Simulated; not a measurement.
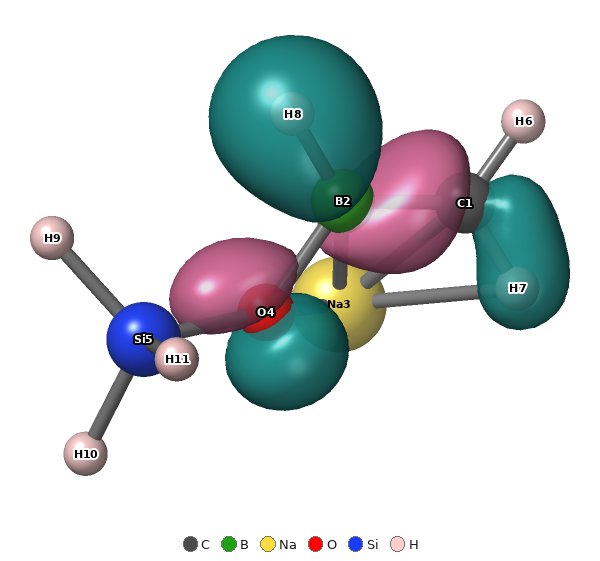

*CH6BNaOSi. The HOMO−1 at ±0.15 Å⁻³ᐟ² (teal and pink are the two phases), seen at an oblique angle.*

Geometry: B3LYP/6-31G*.

Computed with isolated molecule in a Gaussian basis; Kohn-Sham density functional theory, functional PBE0.

```xyz
11

C    -1.3867    1.3045    2.0154
B    -1.5918    0.0403    1.2994
Na   -2.2351    2.0114   -0.1144
O    -1.2078   -0.0341   -0.1175
Si   -1.0057   -1.4539   -0.9583
H    -1.7268    1.4546    3.0381
H    -0.6058    2.0201    1.7198
H    -2.1585   -0.9393    1.7202
H    -2.2181   -2.3171   -0.8935
H    -0.7703   -1.0811   -2.3817
H     0.1630   -2.2368   -0.4739
```

Question: Describe this orbital and give its energy.

Answer: Its weight (Hirshfeld) is mainly on H8 (about 25 %), B2 (about 25 %), O4 (about 25 %) and C1 (about 15 %). Its energy is −7.84 eV.

Cost: the run behind this (11 atoms in its input) took 11 s (wall time) on 2 threads of Arm Neoverse V1. The host was shared, and the program was a development build.
